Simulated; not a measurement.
# A bilayer of two SiSeS sheets of the 1T type, the upper one turned upside down (mirrored in its plane): a line through a two-coordinate scan, part 2 of 2

One line of a two-coordinate grid on a bilayer of two SiSeS sheets of the 1T type, the upper one turned upside down (mirrored in its plane) (6 atoms in the cell): distance between the facing planes of atoms is varied, at slide of the upper layer along the long diagonal of the hexagonal surface cell, from S5 above S2 = 1.30 Å.

DFT PBE+D3(BJ), scalar-relativistic, plane waves, PAW.

## (5) Point (1.30 Å, 3.46 Å)

Input file input.yaml:

```yaml
crystal:
  lattice:
    - [3.3749372877, 0.0, 0.0]
    - [-1.6874686438, 2.9227814273, 0.0]
    - [0.0, 0.0, 23.0208509056]
  atoms:
    - { symbol: Si, position: [0.0, 0.0, 0.2587628958] }
    - { symbol: S, position: [0.3333333333, 0.6666666667, 0.3153847563] }
    - { symbol: Se, position: [0.6666666667, 0.3333333333, 0.1954749639] }
    - { symbol: Si, position: [0.2222222222, -0.2222222222, 0.5223051446] }
    - { symbol: S, position: [0.5555555556, 0.4444444444, 0.4656832841] }
    - { symbol: Se, position: [0.8888888889, 0.1111111111, 0.5855930765] }
basis:
  ecutwfc: 420
kpoints:
  mp_grid: { grid: [9, 9, 1] }
hamiltonian:
  xc: pbe
  dispersion: d3bj
scf:
  occupations: { method: gaussian, width: 0.05 }
output:
  forces: true
  eigenvalues: true
efield:
  axis: 3
  dipole_correction: true
  ramp_width: 0.04
```

Launch:

```bash
> dft run input.yaml --threads 1 --pin off --max-ram 3072MiB --backend cpu --events-out ev --progress --plain --runs-dir out
```

The program printed (excerpt; [...] marks lines left out):

```text
Warning: RAYON_NUM_THREADS=1 ignored (pool sized by the plan → 1); use --threads N
[...]
Pseudopotentials: kind: paw
Pseudopotential: Si, paw, valence charge 4, recommended cutoff 420 eV (normal), Si.paw
Pseudopotential: S, paw, valence charge 6, recommended cutoff 420 eV (normal), S.paw
Pseudopotential: Se, paw, valence charge 16, recommended cutoff 420 eV (normal), Se.paw
Functional definition: PBE
[...]
Crystal: 6 atoms, lattice volume = 227.082 Å³
Basis set: ecut = 420 eV, 4481 PW (Γ), exchange–correlation on 48×48×320 points (8 copies of the dense FFT grid, shifted against one another)
Bands: 32, of which v1, the nominal top of the filled ones, is band 26 counted from 1 (25 counted from 0)
Symmetry: 2 space group operations
Space group: Cm (ITA 8), of the structure as read, at distance tolerance 6.1e-5 Å
k-points: 25 of 81 (time reversal used)
[...]
SCF iter   9: F=-14018.142886 eV  HF=-14018.142886 eV  |F-HF|=2.83e-8  |Δ(HF+E_count)|=   1.54e-6  Δρ=4.68e-6  dr2=7.55e-8  ethr=1.92e-10  p=0.000 e·Å  D=1.90e-4 V/Å  ΔV_dip=-0.00 eV  dr2_dipole=2.13e-8  V_vac-E_F(+/−)=5.23/5.24 eV  ⟨swp⟩=11.9  Hψ=4539  notcnv=0
[...]
SCF converged after 9 iterations
Free energy (F): -14018.142886 eV
[...]
E sigma→0 (E₀):  -14018.142886 eV
Fermi energy:    1.551514 eV
Dipole field:    D = 0.000374 V/Å  (p = 0.000470 e·Å, saw-weighted, corrected)
Work function:   Φ+ = 5.2318 eV   Φ− = 5.2404 eV
Levels:          The Fermi level and band energies are counted from a zero that moves with the ramp; work functions are not
[...]
--- Forces (eV/Å), atoms counted from 1 ---
  atom   1  Si     0.00958805    -0.00553566     0.02060836
  atom   2  S     -0.04064225     0.02346482     0.01389211
  atom   3  Se    -0.00038744     0.00022369     0.00814056
  atom   4  Si    -0.00447918     0.00258606    -0.01955381
  atom   5  S      0.03130470    -0.01807378    -0.01018259
  atom   6  Se     0.00461826    -0.00266635    -0.01295671
[...]
--- Band table (eV; the first three rows and the last of 25) ---
[...]
```

Run time: 51 s. Hardware: 1 thread of Intel Xeon at 2.50GHz (Skylake/Cascade Lake), shared host; peak memory 0.49 GiB.

From the log: gap on the mesh 0.65 eV (a mesh can miss band crossings, so it may be none).

Energy on the map's scale: −278 mJ/m².

## (6) Grid point (1.30 Å, 3.74 Å)

input.yaml: that of step 5 with these lines changed.

```diff
@@ -9,5 +9,5 @@
     - { symbol: Se, position: [0.6666666667, 0.3333333333, 0.1954749639] }
-    - { symbol: Si, position: [0.2222222222, -0.2222222222, 0.5223051446] }
-    - { symbol: S, position: [0.5555555556, 0.4444444444, 0.4656832841] }
-    - { symbol: Se, position: [0.8888888889, 0.1111111111, 0.5855930765] }
+    - { symbol: Si, position: [0.2222222222, -0.2222222222, 0.5344680312] }
+    - { symbol: S, position: [0.5555555556, 0.4444444444, 0.4778461708] }
+    - { symbol: Se, position: [0.8888888889, 0.1111111111, 0.5977559631] }
 basis:
```

Launch:

```bash
> dft run input.yaml --threads 1 --pin off --max-ram 3072MiB --backend cpu --events-out ev --progress --plain --runs-dir out
```

The program printed (excerpt; [...] marks lines left out):

```text
[...]
SCF converged after 9 iterations
Free energy (F): -14018.125663 eV
[...]
E sigma→0 (E₀):  -14018.125663 eV
Fermi energy:    1.557697 eV
Dipole field:    D = 0.000124 V/Å  (p = 0.000155 e·Å, saw-weighted, corrected)
Work function:   Φ+ = 5.2227 eV   Φ− = 5.2255 eV
Levels:          The Fermi level and band energies are counted from a zero that moves with the ramp; work functions are not
[...]
--- Forces (eV/Å), atoms counted from 1 ---
  atom   1  Si     0.00444506    -0.00256636     0.02172477
  atom   2  S     -0.01720740     0.00993470     0.04365644
  atom   3  Se    -0.00022181     0.00012806     0.00851602
  atom   4  Si    -0.00204375     0.00117996    -0.02165803
  atom   5  S      0.01291595    -0.00745703    -0.04158019
  atom   6  Se     0.00211228    -0.00121953    -0.01066750
[...]
--- Band table (eV; the first three rows and the last of 25) ---
[...]
```

It took 47 s on 1 thread of Intel Xeon at 2.50GHz (Skylake/Cascade Lake), shared host; peak memory 0.49 GiB.

Read from this run: gap on the mesh 0.68 eV (a mesh can miss band crossings, so it may be none).

Energy on the map's scale: −250 mJ/m².

## (7) The run at (1.30 Å, 4.14 Å)

input.yaml: that of step 6 with these lines changed.

```diff
@@ -9,5 +9,5 @@
     - { symbol: Se, position: [0.6666666667, 0.3333333333, 0.1954749639] }
-    - { symbol: Si, position: [0.2222222222, -0.2222222222, 0.5344680312] }
-    - { symbol: S, position: [0.5555555556, 0.4444444444, 0.4778461708] }
-    - { symbol: Se, position: [0.8888888889, 0.1111111111, 0.5977559631] }
+    - { symbol: Si, position: [0.2222222222, -0.2222222222, 0.5518435836] }
+    - { symbol: S, position: [0.5555555556, 0.4444444444, 0.4952217231] }
+    - { symbol: Se, position: [0.8888888889, 0.1111111111, 0.6151315155] }
 basis:
```

Launch:

```bash
> dft run input.yaml --threads 1 --pin off --max-ram 3072MiB --backend cpu --events-out ev --progress --plain --runs-dir out
```

The program printed (excerpt; [...] marks lines left out):

```text
[...]
SCF converged after 9 iterations
Free energy (F): -14018.094761 eV
[...]
E sigma→0 (E₀):  -14018.094761 eV
Fermi energy:    1.561907 eV
Dipole field:    D = 0.000043 V/Å  (p = 0.000055 e·Å, saw-weighted, corrected)
Work function:   Φ+ = 5.2123 eV   Φ− = 5.2133 eV
Levels:          The Fermi level and band energies are counted from a zero that moves with the ramp; work functions are not
[...]
--- Forces (eV/Å), atoms counted from 1 ---
  atom   1  Si     0.00146164    -0.00084388     0.01874448
  atom   2  S     -0.00471471     0.00272204     0.04943373
  atom   3  Se    -0.00007584     0.00004379     0.00752220
  atom   4  Si    -0.00062512     0.00036091    -0.01882882
  atom   5  S      0.00327309    -0.00188972    -0.04866066
  atom   6  Se     0.00068175    -0.00039361    -0.00822102
[...]
--- Band table (eV; the first three rows and the last of 25) ---
[...]
```

It took 53 s on 1 thread of Intel Xeon at 2.50GHz (Skylake/Cascade Lake), shared host; peak memory 0.49 GiB.

This gives gap on the mesh 0.70 eV (a mesh can miss band crossings, so it may be none).

That is −200 mJ/m² from the zero.

## (8) The run at (1.30 Å, 4.74 Å)

input.yaml: that of step 7 with these lines changed.

```diff
@@ -9,5 +9,5 @@
     - { symbol: Se, position: [0.6666666667, 0.3333333333, 0.1954749639] }
-    - { symbol: Si, position: [0.2222222222, -0.2222222222, 0.5518435836] }
-    - { symbol: S, position: [0.5555555556, 0.4444444444, 0.4952217231] }
-    - { symbol: Se, position: [0.8888888889, 0.1111111111, 0.6151315155] }
+    - { symbol: Si, position: [0.2222222222, -0.2222222222, 0.5779069121] }
+    - { symbol: S, position: [0.5555555556, 0.4444444444, 0.5212850516] }
+    - { symbol: Se, position: [0.8888888889, 0.1111111111, 0.641194844] }
 basis:
```

Launch:

```bash
> dft run input.yaml --threads 1 --pin off --max-ram 3072MiB --backend cpu --events-out ev --progress --plain --runs-dir out
```

The program printed:

```text
[... 38 lines left out ...]
SCF 1 converged in 9 iterations: F = -14018.055525 eV  dr2 = 3.95e-8
SCF converged after 9 iterations
Free energy (F): -14018.055525 eV
Harris-Foulkes:  -14018.055525 eV  (|F-HF|=3.85e-8)
Internal energy: -14018.055525 eV  (E = F + TS)
E sigma→0 (E₀):  -14018.055525 eV
Fermi energy:    1.560871 eV
Dipole field:    D = 0.000007 V/Å  (p = 0.000008 e·Å, saw-weighted, corrected)
Work function:   Φ+ = 5.2040 eV   Φ− = 5.2042 eV
Levels:          The Fermi level and band energies are counted from a zero that moves with the ramp; work functions are not
--- Per-component energies (eV) ---
  E_band       = -1064.704958
  E_kinetic    = 540.221039
  E_local      = -19205.687339  (includes V_loc(G=0)·N_el)
  E_nonlocal   = -1087.833734
  E_hartree    = 9366.650271
  E_xc         = -516.034974
  E_vxc        = -469.023501  (∫ρ·V_xc dr)
  E_paw        = -6047.653871  (= ΣΔE_a)
  E_vpaw       = 424.320341  (= ΣTr[D̂ρ^β])
  E_aug_tail   = -0.001228  (compensation charges beyond the density's cutoff)
  E_efield     = 0.000000  (sawtooth field / dipole correction)
  E_vefield    = 0.000000  (∫n·V_field dr)
  E_ewald      = 2933.956966
  E_disp       = -1.672656  (pairwise vdW)
  E_smearing   = -0.000000  (= −TS)
  E_closure    = 0.000000  (closes the sum)
  Σ components = -14018.055525   (vs F -14018.055525, Δ=0.00e0)
--- Forces (eV/Å), atoms counted from 1 ---
  atom   1  Si     0.00026887    -0.00015523     0.01272158
  atom   2  S     -0.00051708     0.00029854     0.03570078
  atom   3  Se    -0.00000754     0.00000436     0.00556056
  atom   4  Si    -0.00009024     0.00005210    -0.01277383
  atom   5  S      0.00022443    -0.00012957    -0.03552486
  atom   6  Se     0.00012163    -0.00007022    -0.00567910
  max |Σ_I F_I| component: 5.13e-6 eV/Å
--- Band table (eV; the first three rows and the last of 25) ---
  k-point 0: bands = ["-45.7706", "-45.7706", "-45.7705", "-45.7705", "-45.7374", "-45.7374", "-45.7373", "-45.7373", "-45.7258", "-45.7257", "-14.2604", "-14.2587", "-11.9692", "-11.9637", "-4.8727", "-4.8215", "-0.5434", "-0.3654", "-0.0468", "-0.0463", "-0.0458", "-0.0452", "1.1733", "1.1733", "1.1734", "1.1734", "3.8868", "4.0096", "5.1560", "5.1728", "5.7521", "5.7529"]
  k-point 1: bands = ["-45.7706", "-45.7705", "-45.7703", "-45.7701", "-45.7375", "-45.7374", "-45.7374", "-45.7373", "-45.7256", "-45.7255", "-14.0860", "-14.0843", "-11.8473", "-11.8420", "-4.8034", "-4.7570", "-1.2638", "-1.2435", "-0.4661", "-0.4652", "-0.4365", "-0.2892", "0.2192", "0.2302", "1.2014", "1.2018", "4.4226", "4.4597", "5.3627", "5.5146", "6.0800", "6.0819"]
  k-point 2: bands = ["-45.7706", "-45.7705", "-45.7693", "-45.7692", "-45.7379", "-45.7378", "-45.7375", "-45.7374", "-45.7251", "-45.7250", "-13.5770", "-13.5753", "-11.5208", "-11.5160", "-4.8539", "-4.8303", "-3.0663", "-3.0408", "-1.2935", "-1.2777", "-1.1771", "-1.1762", "-0.2500", "-0.1247", "0.9924", "0.9933", "3.5985", "3.6060", "5.8490", "5.9924", "6.7202", "6.8367"]
  k-point 24: bands = ["-45.7706", "-45.7705", "-45.7675", "-45.7674", "-45.7385", "-45.7384", "-45.7377", "-45.7376", "-45.7241", "-45.7240", "-11.9158", "-11.9146", "-11.0970", "-11.0961", "-6.8624", "-6.8616", "-4.7104", "-4.7084", "-2.0600", "-2.0583", "-1.9144", "-1.8871", "-0.1854", "-0.1696", "0.4436", "0.4464", "1.9255", "1.9310", "5.5608", "5.5717", "5.9716", "6.1421"]
```

It took 44 s on 1 thread of Intel Xeon at 2.50GHz (Skylake/Cascade Lake), shared host; peak memory 0.49 GiB.

Read from this run: gap on the mesh 0.71 eV; ionisation potential 5.56 eV; electron affinity 4.85 eV.

On the map this point reads −136 mJ/m².

## (9) The line in numbers

The summary covers parts 1 to 2.

| distance between the facing planes of atoms (Å) | step | energy (mJ/m²) | slope (mJ/m² per Å) | band gap on the k-mesh (eV) | binding energy against the separate layers (meV/Å²) |
| --- | --- | --- | --- | --- | --- |
| 2.94 | 3 | −236 | −325 | 0.585 | −14.7 |
| 3.21 | 4 | −282 | −51 | 0.624 | −17.6 |
| 3.46 | 5 | −278 | 69 | 0.653 | −17.4 |
| 3.74 | 6 | −250 | 120 | 0.677 | −15.6 |
| 4.14 | 7 | −200 | 123 | 0.698 | −12.5 |
| 4.74 | 8 | −136 | 88 | 0.715 | −8.5 |

Energies count from the two layers apart. Slopes come from the forces (and the stress, where the cell changes), not from differences of energies.

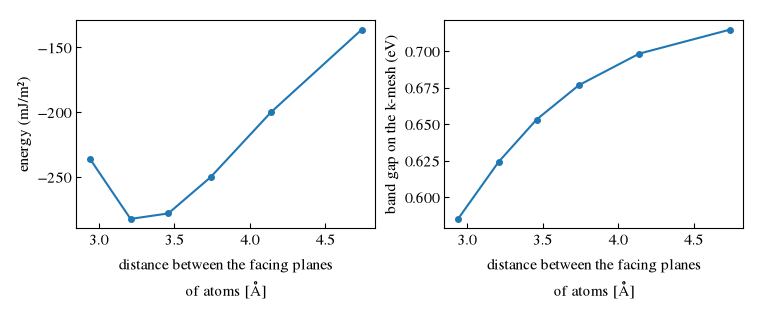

Energy and band gap on the k-mesh along the line.

In words: The lowest point of the line is at 3.21 Å, −282 mJ/m² from the zero. A fit to energies and slopes at the lowest point and its two neighbours puts the minimum at 3.294 Å, with a curvature of about 540 mJ/m² per Å². The highest point computed, at 4.74 Å, lies 146 mJ/m² above the lowest. This is one cut through a surface in two coordinates; the map's lowest point lies off it.

The gaps are Kohn-Sham values of a semilocal functional, not quasiparticle or optical gaps. Such gaps usually fall short of the measured ones.
